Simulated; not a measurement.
# Which axis? Three views of NaH

NaH, hexagonal, space group P6₃/mmc (No. 194), with a = 3.345 Å and c = 5.886 Å. This is the relaxed structure, by PBE.

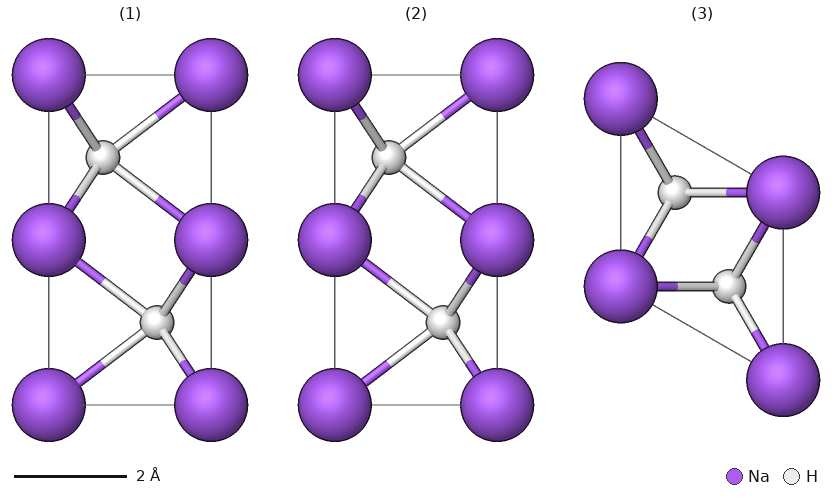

## Read from the plot

1. Which panel looks down c?

## Answers

1. Panel (3). Down c the outline of a hexagonal cell is a rhombus with angles of 60° and 120°, 3.34 Å on a side. The other two show rectangles of 2.90 by 5.89 Å, since a and b make an angle of 120° and so one of them is seen foreshortened.

Atoms that lie behind one another merge in such a view: the 14 balls drawn show at 8 places down a, 8 places down b and 6 places down c.

The structure was constructed for the calculation and doesn't come from an experiment.

Run time: 1.3 s on 4 threads of Arm Neoverse V1, shared host (cell relaxation, PBE, NaH, 4 atoms, k-mesh 9×9×4, cutoff 420 eV).
